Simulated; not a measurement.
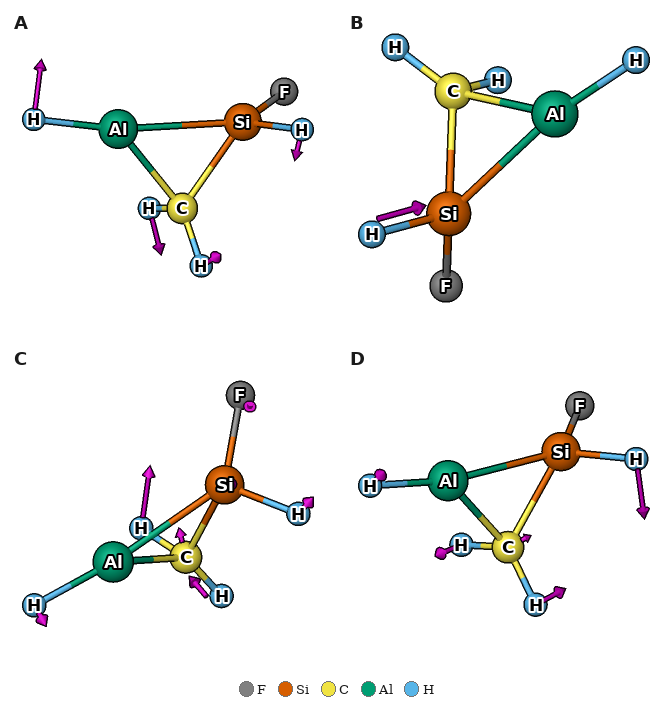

4 normal modes of one molecule or complex, as arrows. Harmonic vibrations computed with RKS PBE0-D4/def2-TZVP at a stationary point of the same level.

Match the panels to the wavenumbers 211 cm⁻¹, 391 cm⁻¹, 623 cm⁻¹, 2206 cm⁻¹.

Answer. A: 391 cm⁻¹, angle bending
B: 2206 cm⁻¹, Si–H stretching
C: 211 cm⁻¹, angle bending
D: 623 cm⁻¹, angle bending

The PBE0-D4/def2-TZVP vibrational analysis behind this (8 atoms in its input) took 95 s (wall time) on 2 threads of Arm Neoverse V2. The host was shared, and the program was a development build.
